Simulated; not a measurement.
Molecular dynamics of HfNH4ClOF2 (part 1 of 4)

System: HfNH4ClOF2.
Method: RKS PBE-D4/def2-SVP.

It belongs to a series of runs on one base structure; here: dynamics from the highest image of the converged band. Figures and captions count atoms from 1; the log counts them from 0 in places.

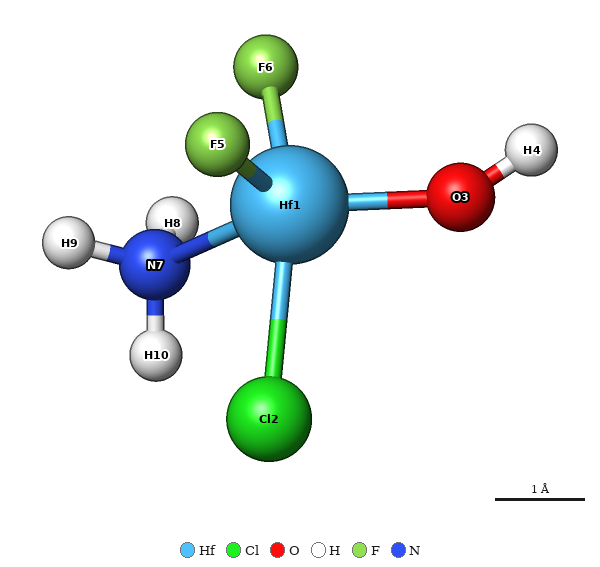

Figure 1. The input geometry (ball-and-stick view, seen at a tilt; atoms are numbered from 1 in the order of the input). Sticks mark near contacts. Bond lengths as drawn: Cl–Hf 2.45 Å, F–Hf 1.92 to 1.96 Å, Hf–N 2.41 Å, Hf–O 1.93 Å, H–N 1.03 Å and H–O 0.97 Å.

### Input
```yaml
crystal:
  periodic: [false, false, false]
  atoms:
    - { symbol: Hf, position_ang: [-0.152401, 0.323714, 0.091402] }
    - { symbol: Cl, position_ang: [0.263421, 0.871473, 2.444063] }
    - { symbol: O, position_ang: [1.51082, -0.59219, -0.259543] }
    - { symbol: H, position_ang: [2.039674, -1.121828, -0.872494] }
    - { symbol: F, position_ang: [-0.213371, 2.07594, -0.696275] }
    - { symbol: F, position_ang: [-1.228988, -0.638535, -1.232295] }
    - { symbol: "N", position_ang: [-2.165272, -0.39415, 1.208037] }
    - { symbol: H, position_ang: [-2.511892, -1.294345, 0.845368] }
    - { symbol: H, position_ang: [-2.930145, 0.281935, 1.060688] }
    - { symbol: H, position_ang: [-2.030446, -0.464117, 2.226951] }
basis:
  gaussian: { orbitals: def2-SVP }
hamiltonian:
  xc: pbe
  dispersion: d4
md:
  timestep: 0.5
  n_steps: 200
  ensemble: nve
  temperature: 100.0
  initial_velocities: maxwell_boltzmann
  seed: 5222
```

Run as:
```bash
dft run input.yaml --threads 4 --pin off --max-ram 5120MiB --backend cpu --events-out ev --progress --plain --runs-dir out
```

### The program's output
```
Engine: dft, aarch64-unknown-linux-gnu
Functional definition: PBE
  parameter kappa = 0.804
  parameter beta = 0.06672455060314922
  exchange = pbe_x(kappa = kappa, mu = beta*pi^2/3)
  correlation = pbe_c(beta = beta)
1352 factors; their error is unknown
mean field evaluation 1: about -22835.4041 eV, gradient 9.2e1 eV
mean field evaluation 2: about -22717.6947 eV, gradient 2.5e2 eV
mean field evaluation 4: about -22849.5175 eV, gradient 2.1e1 eV
mean field evaluation 8: about -22850.3420 eV, gradient 2.0e-1 eV
mean field evaluation 16: about -22850.2409 eV, gradient 8.0e-4 eV
mean field -22850.24085430 eV, -839.7308629461 hartree, gradient 6.0e-5 eV, S^2 0.000000; 0 other end points of the search recorded, 0 dependent functions left out
the calculation of the forces begins
reference -22850.24093342 eV, -839.7308658537 hartree; 33, 33 occupied and 93, 93 virtual orbitals, 1352 factors
md step     0: t =     0.00 fs  T =   100.0 K  F+E_penalty+E_count = -22850.44842024 eV  E_kin = 0.103408 eV  conserved = -22850.34501224 eV  (30 SCF iters)
these checks for a lower state are left out or cut short: starts, cluster_reference, orbital_swaps, neighbouring_geometries, increment
1352 factors; their error is unknown
mean field -22850.23769248 eV, -839.7307467514 hartree, gradient 1.2e-5 eV, S^2 0.000000; 0 other end points of the search recorded, 0 dependent functions left out
the calculation of the forces begins
reference -22850.23777166 eV, -839.7307496610 hartree; 33, 33 occupied and 93, 93 virtual orbitals, 1352 factors
md step     1: t =     0.50 fs  T =    97.2 K  F+E_penalty+E_count = -22850.44544900 eV  E_kin = 0.100498 eV  conserved = -22850.34495052 eV  (31 SCF iters)
[... from here on the SCF iterations and repeated set-up lines of each step are left out, up to the last step ...]
md step     2: t =     1.00 fs  T =    89.9 K  F+E_penalty+E_count = -22850.43769507 eV  E_kin = 0.092939 eV  conserved = -22850.34475646 eV  (31 SCF iters)
md step     3: t =     1.50 fs  T =    80.9 K  F+E_penalty+E_count = -22850.42821277 eV  E_kin = 0.083702 eV  conserved = -22850.34451039 eV  (32 SCF iters)
md step     4: t =     2.00 fs  T =    74.0 K  F+E_penalty+E_count = -22850.42081848 eV  E_kin = 0.076488 eV  conserved = -22850.34433063 eV  (32 SCF iters)
md step     5: t =     2.50 fs  T =    71.5 K  F+E_penalty+E_count = -22850.41827919 eV  E_kin = 0.073969 eV  conserved = -22850.34430970 eV  (32 SCF iters)
md step     6: t =     3.00 fs  T =    73.9 K  F+E_penalty+E_count = -22850.42092210 eV  E_kin = 0.076467 eV  conserved = -22850.34445475 eV  (31 SCF iters)
md step     7: t =     3.50 fs  T =    79.1 K  F+E_penalty+E_count = -22850.42651893 eV  E_kin = 0.081834 eV  conserved = -22850.34468516 eV  (32 SCF iters)
md step     8: t =     4.00 fs  T =    83.8 K  F+E_penalty+E_count = -22850.43150372 eV  E_kin = 0.086620 eV  conserved = -22850.34488354 eV  (32 SCF iters)
md step     9: t =     4.50 fs  T =    84.9 K  F+E_penalty+E_count = -22850.43276301 eV  E_kin = 0.087800 eV  conserved = -22850.34496256 eV  (32 SCF iters)
md step    10: t =     5.00 fs  T =    81.3 K  F+E_penalty+E_count = -22850.42899771 eV  E_kin = 0.084096 eV  conserved = -22850.34490134 eV  (31 SCF iters)
md step    11: t =     5.50 fs  T =    73.8 K  F+E_penalty+E_count = -22850.42108495 eV  E_kin = 0.076345 eV  conserved = -22850.34473971 eV  (32 SCF iters)
md step    12: t =     6.00 fs  T =    64.7 K  F+E_penalty+E_count = -22850.41149443 eV  E_kin = 0.066946 eV  conserved = -22850.34454809 eV  (32 SCF iters)
md step    13: t =     6.50 fs  T =    56.9 K  F+E_penalty+E_count = -22850.40320162 eV  E_kin = 0.058806 eV  conserved = -22850.34439595 eV  (32 SCF iters)
md step    14: t =     7.00 fs  T =    52.5 K  F+E_penalty+E_count = -22850.39859044 eV  E_kin = 0.054260 eV  conserved = -22850.34433066 eV  (32 SCF iters)
md step    15: t =     7.50 fs  T =    52.5 K  F+E_penalty+E_count = -22850.39869144 eV  E_kin = 0.054323 eV  conserved = -22850.34436825 eV  (32 SCF iters)
md step    16: t =     8.00 fs  T =    56.5 K  F+E_penalty+E_count = -22850.40291854 eV  E_kin = 0.058426 eV  conserved = -22850.34449278 eV  (32 SCF iters)
md step    17: t =     8.50 fs  T =    62.5 K  F+E_penalty+E_count = -22850.40932212 eV  E_kin = 0.064660 eV  conserved = -22850.34466179 eV  (32 SCF iters)
md step    18: t =     9.00 fs  T =    68.1 K  F+E_penalty+E_count = -22850.41526837 eV  E_kin = 0.070451 eV  conserved = -22850.34481722 eV  (52 SCF iters)
md step    19: t =     9.50 fs  T =    71.0 K  F+E_penalty+E_count = -22850.41836131 eV  E_kin = 0.073460 eV  conserved = -22850.34490180 eV  (31 SCF iters)
md step    20: t =    10.00 fs  T =    70.1 K  F+E_penalty+E_count = -22850.41733816 eV  E_kin = 0.072459 eV  conserved = -22850.34487921 eV  (31 SCF iters)
md step    21: t =    10.50 fs  T =    65.6 K  F+E_penalty+E_count = -22850.41261805 eV  E_kin = 0.067865 eV  conserved = -22850.34475256 eV  (31 SCF iters)
md step    22: t =    11.00 fs  T =    59.6 K  F+E_penalty+E_count = -22850.40622389 eV  E_kin = 0.061652 eV  conserved = -22850.34457173 eV  (31 SCF iters)
md step    23: t =    11.50 fs  T =    54.7 K  F+E_penalty+E_count = -22850.40098609 eV  E_kin = 0.056568 eV  conserved = -22850.34441848 eV  (31 SCF iters)
md step    24: t =    12.00 fs  T =    53.1 K  F+E_penalty+E_count = -22850.39927896 eV  E_kin = 0.054911 eV  conserved = -22850.34436792 eV  (31 SCF iters)
md step    25: t =    12.50 fs  T =    55.5 K  F+E_penalty+E_count = -22850.40188076 eV  E_kin = 0.057435 eV  conserved = -22850.34444527 eV  (31 SCF iters)
md step    26: t =    13.00 fs  T =    60.9 K  F+E_penalty+E_count = -22850.40759805 eV  E_kin = 0.062989 eV  conserved = -22850.34460944 eV  (32 SCF iters)
md step    27: t =    13.50 fs  T =    66.8 K  F+E_penalty+E_count = -22850.41388926 eV  E_kin = 0.069111 eV  conserved = -22850.34477856 eV  (32 SCF iters)
md step    28: t =    14.00 fs  T =    70.8 K  F+E_penalty+E_count = -22850.41810834 eV  E_kin = 0.073230 eV  conserved = -22850.34487818 eV  (32 SCF iters)
md step    29: t =    14.50 fs  T =    71.3 K  F+E_penalty+E_count = -22850.41865298 eV  E_kin = 0.073776 eV  conserved = -22850.34487677 eV  (31 SCF iters)
md step    30: t =    15.00 fs  T =    68.4 K  F+E_penalty+E_count = -22850.41547516 eV  E_kin = 0.070685 eV  conserved = -22850.34479032 eV  (32 SCF iters)
md step    31: t =    15.50 fs  T =    63.1 K  F+E_penalty+E_count = -22850.40986442 eV  E_kin = 0.065201 eV  conserved = -22850.34466304 eV  (31 SCF iters)
md step    32: t =    16.00 fs  T =    57.3 K  F+E_penalty+E_count = -22850.40377957 eV  E_kin = 0.059237 eV  conserved = -22850.34454272 eV  (31 SCF iters)
md step    33: t =    16.50 fs  T =    52.8 K  F+E_penalty+E_count = -22850.39910283 eV  E_kin = 0.054639 eV  conserved = -22850.34446387 eV  (32 SCF iters)
md step    34: t =    17.00 fs  T =    50.9 K  F+E_penalty+E_count = -22850.39708447 eV  E_kin = 0.052642 eV  conserved = -22850.34444232 eV  (31 SCF iters)
md step    35: t =    17.50 fs  T =    51.8 K  F+E_penalty+E_count = -22850.39807597 eV  E_kin = 0.053598 eV  conserved = -22850.34447799 eV  (32 SCF iters)
md step    36: t =    18.00 fs  T =    55.1 K  F+E_penalty+E_count = -22850.40151948 eV  E_kin = 0.056959 eV  conserved = -22850.34456047 eV  (31 SCF iters)
md step    37: t =    18.50 fs  T =    59.4 K  F+E_penalty+E_count = -22850.40611753 eV  E_kin = 0.061447 eV  conserved = -22850.34467092 eV  (32 SCF iters)
md step    38: t =    19.00 fs  T =    63.2 K  F+E_penalty+E_count = -22850.41014685 eV  E_kin = 0.065366 eV  conserved = -22850.34478049 eV  (32 SCF iters)
md step    39: t =    19.50 fs  T =    64.9 K  F+E_penalty+E_count = -22850.41193058 eV  E_kin = 0.067080 eV  conserved = -22850.34485019 eV  (32 SCF iters)
md step    40: t =    20.00 fs  T =    63.4 K  F+E_penalty+E_count = -22850.41044921 eV  E_kin = 0.065607 eV  conserved = -22850.34484213 eV  (32 SCF iters)
md step    41: t =    20.50 fs  T =    59.1 K  F+E_penalty+E_count = -22850.40590475 eV  E_kin = 0.061161 eV  conserved = -22850.34474343 eV  (32 SCF iters)
md step    42: t =    21.00 fs  T =    53.5 K  F+E_penalty+E_count = -22850.39988282 eV  E_kin = 0.055296 eV  conserved = -22850.34458678 eV  (32 SCF iters)
md step    43: t =    21.50 fs  T =    48.7 K  F+E_penalty+E_count = -22850.39482692 eV  E_kin = 0.050383 eV  conserved = -22850.34444395 eV  (31 SCF iters)
md step    44: t =    22.00 fs  T =    47.0 K  F+E_penalty+E_count = -22850.39294198 eV  E_kin = 0.048555 eV  conserved = -22850.34438696 eV  (32 SCF iters)
md step    45: t =    22.50 fs  T =    49.0 K  F+E_penalty+E_count = -22850.39510671 eV  E_kin = 0.050663 eV  conserved = -22850.34444331 eV  (31 SCF iters)
md step    46: t =    23.00 fs  T =    54.0 K  F+E_penalty+E_count = -22850.40045379 eV  E_kin = 0.055873 eV  conserved = -22850.34458104 eV  (31 SCF iters)
md step    47: t =    23.50 fs  T =    60.1 K  F+E_penalty+E_count = -22850.40684256 eV  E_kin = 0.062109 eV  conserved = -22850.34473319 eV  (31 SCF iters)
md step    48: t =    24.00 fs  T =    64.8 K  F+E_penalty+E_count = -22850.41187425 eV  E_kin = 0.067037 eV  conserved = -22850.34483762 eV  (32 SCF iters)
md step    49: t =    24.50 fs  T =    66.7 K  F+E_penalty+E_count = -22850.41386092 eV  E_kin = 0.068998 eV  conserved = -22850.34486267 eV  (32 SCF iters)
md step    50: t =    25.00 fs  T =    65.3 K  F+E_penalty+E_count = -22850.41234703 eV  E_kin = 0.067538 eV  conserved = -22850.34480949 eV  (32 SCF iters)
md step    51: t =    25.50 fs  T =    61.3 K  F+E_penalty+E_count = -22850.40812183 eV  E_kin = 0.063421 eV  conserved = -22850.34470120 eV  (51 SCF iters)
md step    52: t =    26.00 fs  T =    56.4 K  F+E_penalty+E_count = -22850.40286852 eV  E_kin = 0.058296 eV  conserved = -22850.34457207 eV  (32 SCF iters)
md step    53: t =    26.50 fs  T =    52.4 K  F+E_penalty+E_count = -22850.39861538 eV  E_kin = 0.054154 eV  conserved = -22850.34446142 eV  (32 SCF iters)
md step    54: t =    27.00 fs  T =    51.0 K  F+E_penalty+E_count = -22850.39709881 eV  E_kin = 0.052691 eV  conserved = -22850.34440802 eV  (32 SCF iters)
md step    55: t =    27.50 fs  T =    52.9 K  F+E_penalty+E_count = -22850.39914386 eV  E_kin = 0.054704 eV  conserved = -22850.34443968 eV  (31 SCF iters)
md step    56: t =    28.00 fs  T =    57.7 K  F+E_penalty+E_count = -22850.40423771 eV  E_kin = 0.059680 eV  conserved = -22850.34455781 eV  (31 SCF iters)
md step    57: t =    28.50 fs  T =    63.6 K  F+E_penalty+E_count = -22850.41052832 eV  E_kin = 0.065801 eV  conserved = -22850.34472704 eV  (32 SCF iters)
md step    58: t =    29.00 fs  T =    68.2 K  F+E_penalty+E_count = -22850.41539426 eV  E_kin = 0.070513 eV  conserved = -22850.34488115 eV  (31 SCF iters)
md step    59: t =    29.50 fs  T =    69.2 K  F+E_penalty+E_count = -22850.41647828 eV  E_kin = 0.071529 eV  conserved = -22850.34494905 eV  (31 SCF iters)
md step    60: t =    30.00 fs  T =    65.6 K  F+E_penalty+E_count = -22850.41277629 eV  E_kin = 0.067885 eV  conserved = -22850.34489107 eV  (31 SCF iters)
md step    61: t =    30.50 fs  T =    58.5 K  F+E_penalty+E_count = -22850.40522832 eV  E_kin = 0.060503 eV  conserved = -22850.34472570 eV  (32 SCF iters)
md step    62: t =    31.00 fs  T =    50.2 K  F+E_penalty+E_count = -22850.39641467 eV  E_kin = 0.051887 eV  conserved = -22850.34452750 eV  (31 SCF iters)
md step    63: t =    31.50 fs  T =    43.5 K  F+E_penalty+E_count = -22850.38940551 eV  E_kin = 0.045015 eV  conserved = -22850.34439069 eV  (31 SCF iters)
md step    64: t =    32.00 fs  T =    40.6 K  F+E_penalty+E_count = -22850.38632098 eV  E_kin = 0.041943 eV  conserved = -22850.34437756 eV  (31 SCF iters)
md step    65: t =    32.50 fs  T =    41.5 K  F+E_penalty+E_count = -22850.38737633 eV  E_kin = 0.042891 eV  conserved = -22850.34448580 eV  (32 SCF iters)
md step    66: t =    33.00 fs  T =    44.7 K  F+E_penalty+E_count = -22850.39090423 eV  E_kin = 0.046248 eV  conserved = -22850.34465573 eV  (31 SCF iters)
md step    67: t =    33.50 fs  T =    47.8 K  F+E_penalty+E_count = -22850.39425702 eV  E_kin = 0.049450 eV  conserved = -22850.34480727 eV  (32 SCF iters)
md step    68: t =    34.00 fs  T =    48.5 K  F+E_penalty+E_count = -22850.39504280 eV  E_kin = 0.050164 eV  conserved = -22850.34487838 eV  (32 SCF iters)
md step    69: t =    34.50 fs  T =    45.7 K  F+E_penalty+E_count = -22850.39210524 eV  E_kin = 0.047259 eV  conserved = -22850.34484578 eV  (32 SCF iters)
md step    70: t =    35.00 fs  T =    39.8 K  F+E_penalty+E_count = -22850.38590839 eV  E_kin = 0.041182 eV  conserved = -22850.34472680 eV  (31 SCF iters)
md step    71: t =    35.50 fs  T =    32.6 K  F+E_penalty+E_count = -22850.37827872 eV  E_kin = 0.033710 eV  conserved = -22850.34456915 eV  (31 SCF iters)
md step    72: t =    36.00 fs  T =    26.3 K  F+E_penalty+E_count = -22850.37166117 eV  E_kin = 0.027228 eV  conserved = -22850.34443296 eV  (31 SCF iters)
md step    73: t =    36.50 fs  T =    23.0 K  F+E_penalty+E_count = -22850.36817568 eV  E_kin = 0.023807 eV  conserved = -22850.34436881 eV  (31 SCF iters)
md step    74: t =    37.00 fs  T =    23.6 K  F+E_penalty+E_count = -22850.36882332 eV  E_kin = 0.024425 eV  conserved = -22850.34439877 eV  (32 SCF iters)
md step    75: t =    37.50 fs  T =    27.7 K  F+E_penalty+E_count = -22850.37313934 eV  E_kin = 0.028630 eV  conserved = -22850.34450892 eV  (32 SCF iters)
md step    76: t =    38.00 fs  T =    33.6 K  F+E_penalty+E_count = -22850.37941021 eV  E_kin = 0.034754 eV  conserved = -22850.34465634 eV  (32 SCF iters)
md step    77: t =    38.50 fs  T =    39.2 K  F+E_penalty+E_count = -22850.38534787 eV  E_kin = 0.040562 eV  conserved = -22850.34478568 eV  (32 SCF iters)
md step    78: t =    39.00 fs  T =    42.7 K  F+E_penalty+E_count = -22850.38896051 eV  E_kin = 0.044112 eV  conserved = -22850.34484829 eV  (32 SCF iters)
md step    79: t =    39.50 fs  T =    43.0 K  F+E_penalty+E_count = -22850.38931250 eV  E_kin = 0.044493 eV  conserved = -22850.34481946 eV  (31 SCF iters)
md step    80: t =    40.00 fs  T =    40.8 K  F+E_penalty+E_count = -22850.38689565 eV  E_kin = 0.042185 eV  conserved = -22850.34471108 eV  (32 SCF iters)
md step    81: t =    40.50 fs  T =    37.6 K  F+E_penalty+E_count = -22850.38342573 eV  E_kin = 0.038854 eV  conserved = -22850.34457156 eV  (32 SCF iters)
md step    82: t =    41.00 fs  T =    35.4 K  F+E_penalty+E_count = -22850.38108120 eV  E_kin = 0.036614 eV  conserved = -22850.34446693 eV  (31 SCF iters)
md step    83: t =    41.50 fs  T =    35.8 K  F+E_penalty+E_count = -22850.38148664 eV  E_kin = 0.037039 eV  conserved = -22850.34444758 eV  (31 SCF iters)
md step    84: t =    42.00 fs  T =    39.1 K  F+E_penalty+E_count = -22850.38494590 eV  E_kin = 0.040426 eV  conserved = -22850.34452029 eV  (31 SCF iters)
md step    85: t =    42.50 fs  T =    44.2 K  F+E_penalty+E_count = -22850.39033901 eV  E_kin = 0.045693 eV  conserved = -22850.34464598 eV  (32 SCF iters)
md step    86: t =    43.00 fs  T =    49.3 K  F+E_penalty+E_count = -22850.39571600 eV  E_kin = 0.050952 eV  conserved = -22850.34476415 eV  (31 SCF iters)
md step    87: t =    43.50 fs  T =    52.6 K  F+E_penalty+E_count = -22850.39922241 eV  E_kin = 0.054396 eV  conserved = -22850.34482603 eV  (31 SCF iters)
md step    88: t =    44.00 fs  T =    53.2 K  F+E_penalty+E_count = -22850.39985840 eV  E_kin = 0.055043 eV  conserved = -22850.34481512 eV  (31 SCF iters)
md step    89: t =    44.50 fs  T =    51.3 K  F+E_penalty+E_count = -22850.39774908 eV  E_kin = 0.053001 eV  conserved = -22850.34474764 eV  (31 SCF iters)
md step    90: t =    45.00 fs  T =    47.6 K  F+E_penalty+E_count = -22850.39391054 eV  E_kin = 0.049253 eV  conserved = -22850.34465734 eV  (31 SCF iters)
md step    91: t =    45.50 fs  T =    43.7 K  F+E_penalty+E_count = -22850.38973554 eV  E_kin = 0.045159 eV  conserved = -22850.34457673 eV  (31 SCF iters)
md step    92: t =    46.00 fs  T =    40.6 K  F+E_penalty+E_count = -22850.38648437 eV  E_kin = 0.041959 eV  conserved = -22850.34452575 eV  (31 SCF iters)
md step    93: t =    46.50 fs  T =    39.1 K  F+E_penalty+E_count = -22850.38496087 eV  E_kin = 0.040450 eV  conserved = -22850.34451120 eV  (31 SCF iters)
md step    94: t =    47.00 fs  T =    39.5 K  F+E_penalty+E_count = -22850.38539293 eV  E_kin = 0.040861 eV  conserved = -22850.34453196 eV  (31 SCF iters)
md step    95: t =    47.50 fs  T =    41.5 K  F+E_penalty+E_count = -22850.38744819 eV  E_kin = 0.042866 eV  conserved = -22850.34458207 eV  (31 SCF iters)
md step    96: t =    48.00 fs  T =    44.2 K  F+E_penalty+E_count = -22850.39033748 eV  E_kin = 0.045688 eV  conserved = -22850.34464936 eV  (31 SCF iters)
md step    97: t =    48.50 fs  T =    46.7 K  F+E_penalty+E_count = -22850.39301857 eV  E_kin = 0.048305 eV  conserved = -22850.34471379 eV  (31 SCF iters)
md step    98: t =    49.00 fs  T =    48.1 K  F+E_penalty+E_count = -22850.39451461 eV  E_kin = 0.049763 eV  conserved = -22850.34475119 eV  (31 SCF iters)
md step    99: t =    49.50 fs  T =    47.9 K  F+E_penalty+E_count = -22850.39428296 eV  E_kin = 0.049539 eV  conserved = -22850.34474392 eV  (31 SCF iters)
md step   100: t =    50.00 fs  T =    46.2 K  F+E_penalty+E_count = -22850.39247431 eV  E_kin = 0.047782 eV  conserved = -22850.34469245 eV  (31 SCF iters)
md step   101: t =    50.50 fs  T =    43.8 K  F+E_penalty+E_count = -22850.38991458 eV  E_kin = 0.045296 eV  conserved = -22850.34461818 eV  (31 SCF iters)
md step   102: t =    51.00 fs  T =    41.8 K  F+E_penalty+E_count = -22850.38777397 eV  E_kin = 0.043221 eV  conserved = -22850.34455285 eV  (31 SCF iters)
md step   103: t =    51.50 fs  T =    41.2 K  F+E_penalty+E_count = -22850.38708231 eV  E_kin = 0.042561 eV  conserved = -22850.34452135 eV  (31 SCF iters)
md step   104: t =    52.00 fs  T =    42.4 K  F+E_penalty+E_count = -22850.38834347 eV  E_kin = 0.043812 eV  conserved = -22850.34453146 eV  (51 SCF iters)
```

Timing: the PBE-D4/def2-SVP dynamics run behind this (10 atoms in its input) needed 5.3 min of wall time on 4 threads of Arm Neoverse V1, with a peak memory of 0.19 GiB. The host was shared, so the time is rough. The program was a development build.
